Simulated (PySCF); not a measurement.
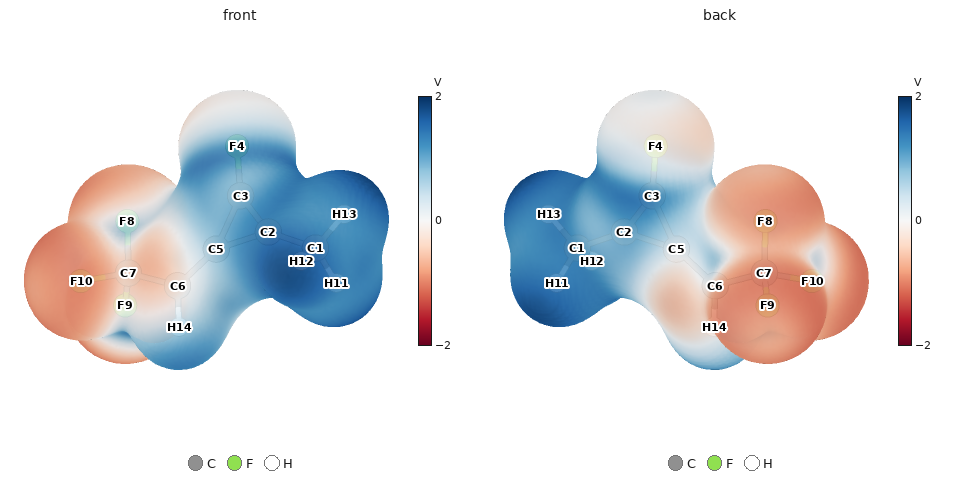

Figure 1: C6H4F4. The electrostatic potential painted on the density surface at 0.004 e/bohr³, seen from the front and from behind; the colour scale runs from red (negative) to blue (positive).

Geometry: GFN2-xTB.

Theory: PBE0/pcSseg-1, SCF density, gas phase, non-relativistic in PySCF.

```yaml
atoms:
  - { symbol: C, position_ang: [2.6839, -0.1759, 0.1113] }
  - { symbol: C, position_ang: [1.3271, 0.3677, 0.0960] }
  - { symbol: C, position_ang: [0.4667, 1.3777, 0.1393] }
  - { symbol: F, position_ang: [0.2621, 2.6655, 0.2360] }
  - { symbol: C, position_ang: [-0.1012, 0.0726, 0.0052] }
  - { symbol: C, position_ang: [-1.1163, -0.7627, -0.1119] }
  - { symbol: C, position_ang: [-2.5283, -0.2953, -0.1488] }
  - { symbol: F, position_ang: [-2.6534, 1.0320, -0.0137] }
  - { symbol: F, position_ang: [-3.1472, -0.6192, -1.3050] }
  - { symbol: F, position_ang: [-3.2815, -0.8499, 0.8246] }
  - { symbol: H, position_ang: [2.8652, -0.7305, -0.8092] }
  - { symbol: H, position_ang: [2.7892, -0.8725, 0.9426] }
  - { symbol: H, position_ang: [3.4203, 0.6185, 0.2073] }
  - { symbol: H, position_ang: [-0.9872, -1.8284, -0.1960] }
```

Describe the electrostatic potential map.

Answer. The most negative region (about −1.1 V, or −25 kcal/mol for a unit charge) lies over F9 and F10, the most positive (about +1.8 V, or +42 kcal/mol for a unit charge) over H11, H12 and H13.

What dipole moment does the calculation give?

Answer. Its dipole moment is 5.57 D.

Timing: the PBE0/pcSseg-1 NMR shielding run behind this (14 atoms in its input) took 33 s of wall time on one thread of Arm Neoverse V1, with a peak memory of 0.76 GiB. The host was shared with other jobs, which can slow a run.
